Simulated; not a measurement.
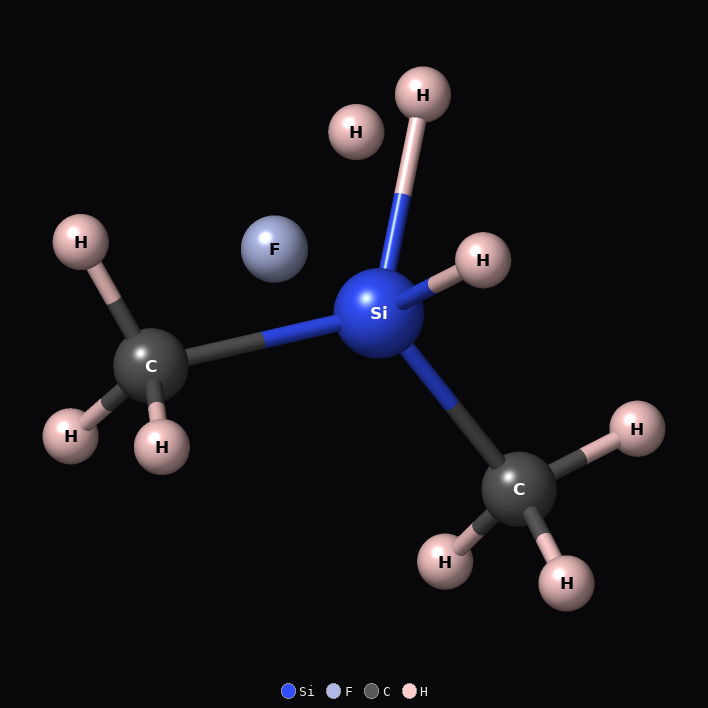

Sticks follow a distance rule. Harmonic vibrations computed with RKS PBE0-D4/def2-TZVP at a stationary point of the same level.

**Is this a minimum or a saddle point?**

A first-order saddle point: one imaginary frequency, 1031i cm⁻¹.

**How many vibrational modes are there, and where do they lie?**

33 modes: 1031i, 129, 148, 177, 196, 286, 299, 535, 640, 646, 726, 786, 809, 885, 933, 959, 1131, 1145, 1277, 1281, 1441, 1445, 1447, 1453, 1772, 2118, 2158, 3050, 3055, 3128, 3132, 3155, 3162 cm⁻¹.

The PBE0-D4/def2-TZVP vibrational analysis behind this (13 atoms in its input) took 10 min of wall time on 4 threads of AMD EPYC. The host was shared, so the time is rough. The program was a development build.
